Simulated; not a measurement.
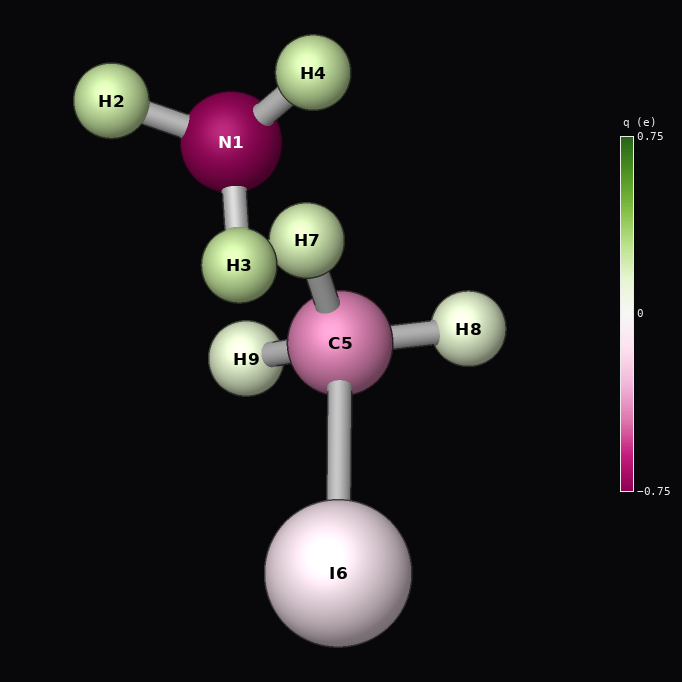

Atoms are coloured by their Mulliken charges. Computed geometry: PBE0-D4/def2-TZVP optimisation. Level of theory: RKS PBE0-D4/def2-TZVP, core potentials on I.

Give the Mulliken charges atom by atom.

```tsv
atom	value (e)
N1	−0.72
H2	0.24
H3	0.25
H4	0.24
C5	−0.41
I6	−0.10
H7	0.21
H8	0.15
H9	0.15
```

Mulliken values depend strongly on the basis set and can even reverse the polarity of a bond.

The PBE0-D4/def2-TZVP vibrational analysis behind this (9 atoms in its input) took 67 s (wall time) on 4 threads of Intel Xeon Platinum 8488C. The host was shared with other jobs. The program was a development build.
